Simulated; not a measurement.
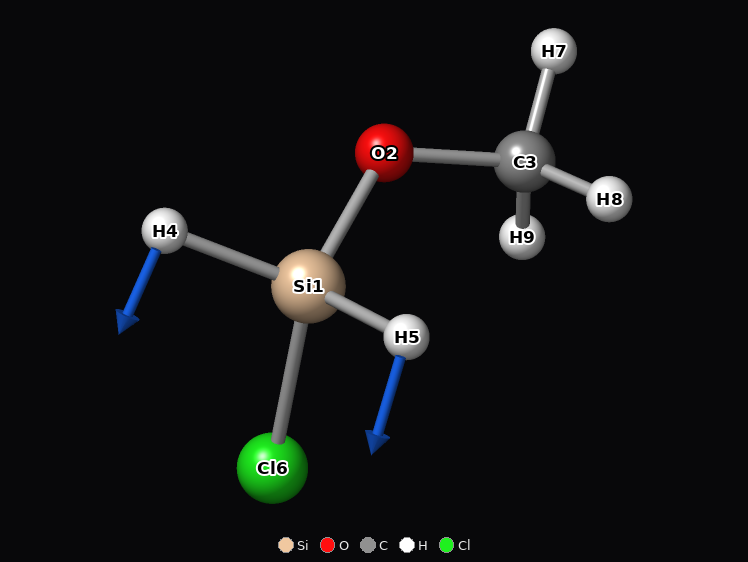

The arrows show one normal mode. Harmonic vibrations computed with RKS PBE0-D4/def2-TZVP at a stationary point of the same level.

### Describe the motion.

Mostly Cl–Si–H bending.

### At what wavenumber does it lie?

900 cm⁻¹; it is mode 9 of 21 counted from the lowest.

The PBE0-D4/def2-TZVP vibrational analysis behind this (9 atoms in its input) took 61 s (wall time) on 4 threads of Arm Neoverse V2. The host was shared, and the program was a development build.
